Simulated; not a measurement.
**BGeH6N: density, localisation and related maps**

Input file:

```
crystal:
  periodic: [false, false, false]
  atoms:
    - { symbol: B, position_ang: [-1.08157, 0.8894, -0.96994] }
    - { symbol: Ge, position_ang: [0.58489, 0.17831, -0.12109] }
    - { symbol: "N", position_ang: [0.20903, -1.26416, 0.93582] }
    - { symbol: H, position_ang: [-2.12951, 0.4501, -0.70738] }
    - { symbol: H, position_ang: [-1.03359, 1.76315, -1.74044] }
    - { symbol: H, position_ang: [1.41024, 1.21098, 0.64371] }
    - { symbol: H, position_ang: [1.62093, -0.38801, -1.05935] }
    - { symbol: H, position_ang: [0.97853, -1.68701, 1.43578] }
    - { symbol: H, position_ang: [-0.55895, -1.15275, 1.58289] }
basis:
  gaussian: { orbitals: def2-SVP }
hamiltonian:
  xc: pbe0
relax:
  f_tol: 0.015
  max_steps: 40
output:
  orbitals: {}
```

Launched as:

```sh
dft run input.yaml --threads 1 --pin off --max-ram 2048MiB --backend cpu --events-out ev --progress --plain --runs-dir out
```

The fields are those of the relaxed geometry.

The calculation used an electronic-structure code, RKS PBE0/def2-SVP.

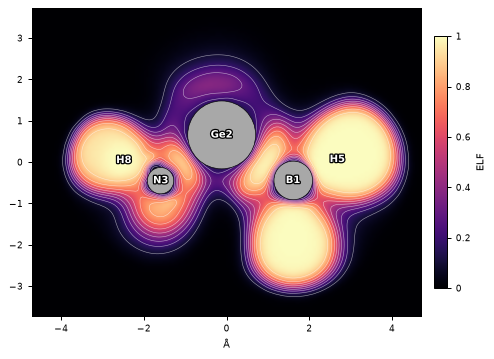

Figure 1. Electron localisation function on the plane of atoms Ge2, N3 and H8. Grey discs cover the atomic cores.

### Describe what can be read from this map.

- The section cuts through B, Ge, N and H sites.
- Ge–N (1.85 Å): the ELF peaks at about 0.90 in the valence shell of N, 0.6 Å from its nucleus, and is about 0.50 at the midpoint.
- Ge–B (2.06 Å): the ELF peaks at about 0.95 in the valence shell of B, 0.8 Å from its nucleus, and is about 0.85 at the midpoint.
- N–H (1.02 Å): the ELF climbs to about 1 towards the hydrogen, as it does in any bond to H; a covalent bond by its length.
- B–H (1.21 Å): the ELF climbs to about 1 towards the hydrogen; a covalent bond by its length.

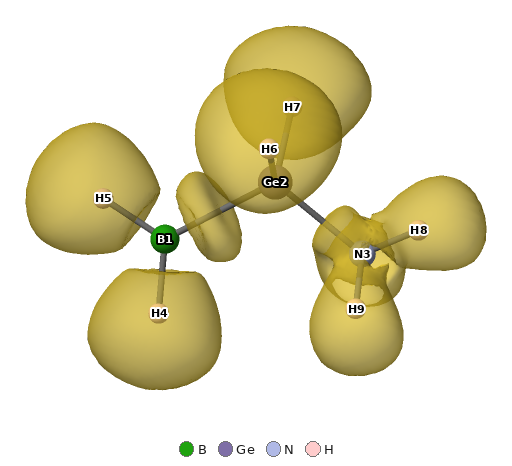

Figure 2. Isosurface of the electron localisation function at 0.75 (yellow), seen across its widest extent. Only the valence region is drawn (cores and ρ < 0.01 e/Å³ removed).

### Identify the bonds, lone pairs and shells in this picture.

The surface consists of one region between bonded B–Ge atoms (shared pairs), four regions around hydrogen nuclei and one joined region spread over several atoms (H, N), in which their bonds and any lone pairs are merged.

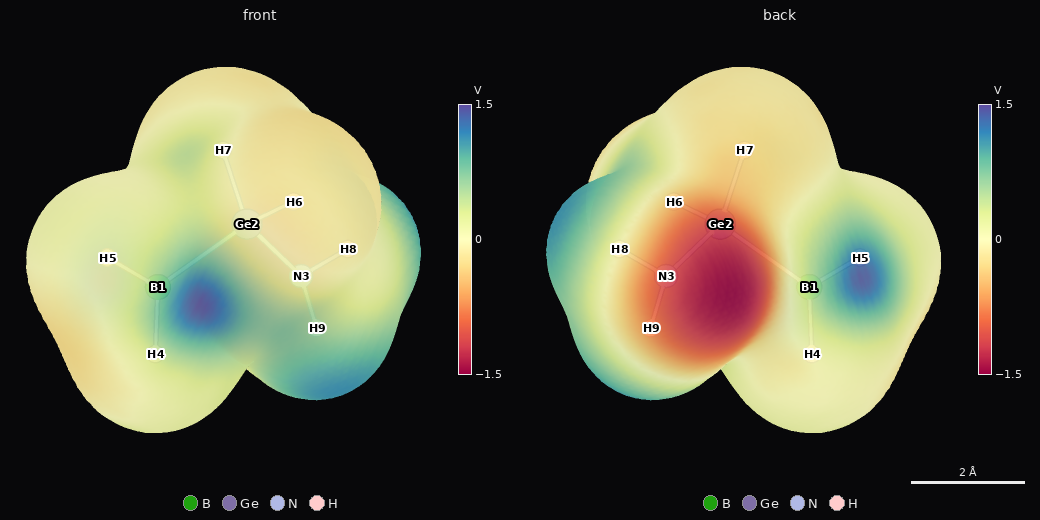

Figure 3. The electrostatic potential painted on the density surface at 0.001 e/bohr³, seen from the front and from behind; the colour scale runs from red (negative) to blue (positive).

### Describe the electrostatic potential map.

The most negative region (about −1.5 V) lies over N3, the most positive (about +1.4 V) over B1. N3 is a likely acceptor of a hydrogen bond.

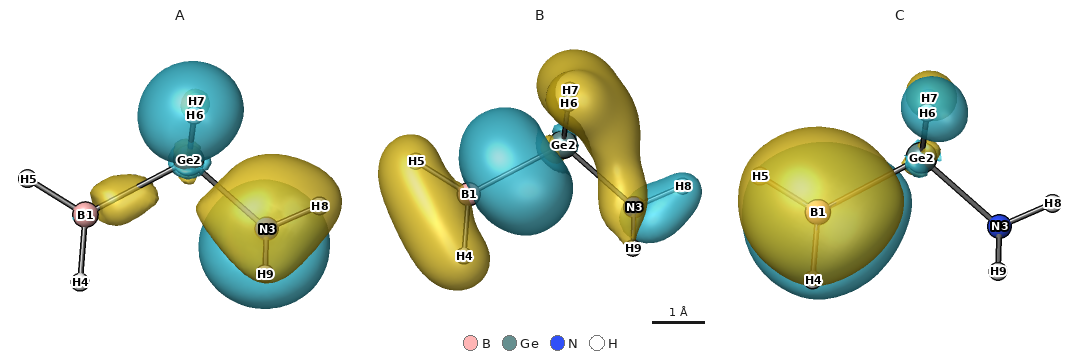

Figure 4. Three frontier orbitals at ±0.1 Å⁻³ᐟ² (yellow and cyan are the two phases), in no order.

### Which picture is the HOMO−1, the HOMO and the LUMO?

B is the HOMO−1 (−8.24 eV). Its weight (Hirshfeld) is mainly on Ge2 (about 35 %), B1 (about 35 %), N3 (about 5 %), H7 (about 5 %) and H4 (about 5 %). A is the HOMO (−6.95 eV). By Hirshfeld shares it lies mainly on N3 (about 65 %), Ge2 (about 10 %) and H6 (about 10 %). C is the LUMO (−2.27 eV). It lies mainly on B1 (about 65 %), Ge2 (about 15 %), H4 (about 5 %) and H5 (about 5 %).

### What is the HOMO–LUMO gap?

4.68 eV between the orbital energies.

Timing: the PBE0/def2-SVP relaxation behind this (9 atoms in its input) needed 61 s of wall time on one thread of Intel Xeon Platinum 8488C (Sapphire Rapids), with a peak memory of 0.19 GiB. The host was shared with other jobs. The program was a development build.
